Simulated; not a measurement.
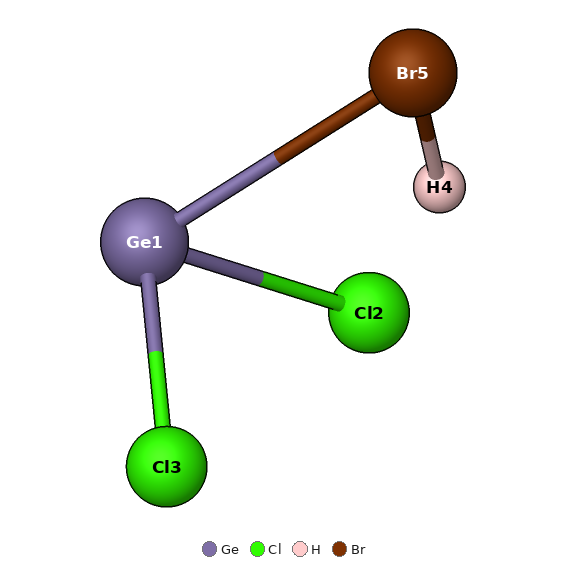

Sticks follow a distance rule. Harmonic vibrations computed with RKS PBE0-D4/def2-TZVP at a stationary point of the same level.

**Is this a minimum or a saddle point?**

A first-order saddle point: one imaginary frequency, 286i cm⁻¹.

**List the wavenumbers.**

9 modes: 286i, 87, 125, 198, 289, 399, 569, 615, 1099 cm⁻¹.

Timing: the PBE0-D4/def2-TZVP vibrational analysis behind this (5 atoms in its input) needed 2.1 min of wall time on 4 threads (processor not recorded). The program was a development build.
